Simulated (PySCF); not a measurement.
## NMR shielding calculation, with input and output: B2NH7O2

System: B2NH7O2.
Method: GIAO mPW1PW91/pcSseg-1 NMR shielding, non-relativistic, gas phase (PySCF 2.14.0).

Some settings of this run were made unusual or wrong on purpose. The geometry comes from this level: GFN2-xTB, altered. Figures and captions count atoms from 1; the log counts them from 0 in places.

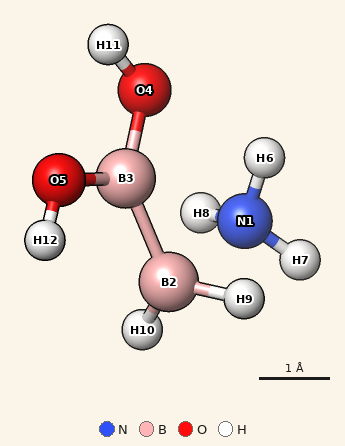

**Figure 1.** The input geometry (ball-and-stick view, seen at a tilt; atoms are numbered from 1 in the order of the input). Sticks are drawn by distance; a stretched bond gets none, so the picture shows separate pieces. Bond lengths as drawn: B–B 1.65 Å, B–H 1.17 Å, B–O 1.38 Å, H–N 1.01 Å and H–O 0.95 to 0.96 Å.

What the run reported

| quantity | value |
| --- | --- |
| outcome | converged |
| total energy | −259.081438 hartree |
| HOMO | −7.45 eV |
| LUMO | −0.13 eV |
| dipole moment | 1.93 D |
| isotropic shielding, N | 239.3 ppm |
| isotropic shielding, B | 61.7 to 86.2 ppm |
| isotropic shielding, O | 156.9 to 213.2 ppm |
| isotropic shielding, H | 27.3 to 30.7 ppm |
| hardware | 1 CPU thread, shared host |
| wall time | 20 s |
| peak memory | 0.56 GiB |

What went wrong

Some settings of this run were drawn to be unusual or wrong. It converged; results that depend on the unusual settings are not reference values.

The input
```
{"job": {"kind": "nmr", "xc": "mPW1PW91", "basis": "pcSseg-1", "pop": true, "scf": {"max_cycle": 64}}, "charge": 0, "multiplicity": 1}
N     -1.569273     0.387213     0.214367
B     -0.019950    -0.279041    -1.126856
B      1.018965    -0.184113     0.145534
O      0.952617     0.338427     1.423955
O      2.271787    -0.666106    -0.174540
H     -1.125173     1.076651     0.810822
H     -2.363118     0.778543    -0.278401
H     -1.855969    -0.399846     0.782597
H     -0.332057     0.703384    -1.681350
H     -0.765025    -1.164558    -1.268407
H      1.799327     0.281321     1.871351
H      2.346603    -1.026311    -1.054613
```

The first line tells a small driver script what to run in PySCF; the rest is the geometry in Å.

Launched with:
```bash
OMP_NUM_THREADS=1 python <driver script> task.json out
```

Log
```
final grid: 93432 points
cycle   1  E = -258.9324276723  dE =  4.124e-01  |g| = 8.886e-01  |ddm| = 2.820e+00
cycle   2  E = -258.8242008343  dE =  1.082e-01  |g| = 1.207e+00  |ddm| = 1.452e+00
cycle   3  E = -259.0790956645  dE = -2.549e-01  |g| = 9.504e-02  |ddm| = 8.938e-01
cycle   4  E = -259.0812745930  dE = -2.179e-03  |g| = 2.605e-02  |ddm| = 1.003e-01
cycle   5  E = -259.0814079403  dE = -1.333e-04  |g| = 1.270e-02  |ddm| = 2.477e-02
cycle   6  E = -259.0814363763  dE = -2.844e-05  |g| = 2.399e-03  |ddm| = 8.262e-03
cycle   7  E = -259.0814375707  dE = -1.194e-06  |g| = 3.592e-04  |ddm| = 2.497e-03
cycle   8  E = -259.0814375987  dE = -2.802e-08  |g| = 1.319e-04  |ddm| = 4.381e-04
cycle   9  E = -259.0814376018  dE = -3.148e-09  |g| = 5.850e-05  |ddm| = 1.132e-04
cycle  10  E = -259.0814376026  dE = -7.685e-10  |g| = 8.916e-06  |ddm| = 4.696e-05
converged SCF energy = -259.0814376026

GIAO shielding tensors (ppm)
atom      isotropic    diamagn.    paramagn.     s11        s22        s33       span
  0 N      239.315     316.321     -77.006    218.348    241.949    257.647     39.299
  1 B       86.225     198.386    -112.161     39.996     61.390    157.288    117.292
  2 B       61.668     193.488    -131.819     15.853     69.573     99.579     83.726
  3 O      213.152     389.283    -176.131    124.124    253.064    262.268    138.145
  4 O      156.939     388.436    -231.497    -18.735    239.054    250.500    269.235
  5 H       29.654      31.498      -1.843     22.698     27.708     38.556     15.858
  6 H       30.593      30.255       0.338     24.383     26.108     41.288     16.905
  7 H       30.652      31.339      -0.687     25.569     26.841     39.547     13.978
  8 H       27.343      31.759      -4.416     22.804     26.312     32.914     10.110
  9 H       27.387      31.786      -4.399     23.159     25.943     33.060      9.901
 10 H       27.604      30.526      -2.921     22.518     23.258     37.036     14.519
 11 H       27.630      32.347      -4.717     23.242     25.313     34.336     11.095
```

Hardware used: one thread of Arm Neoverse N1. The machine was shared with other jobs.
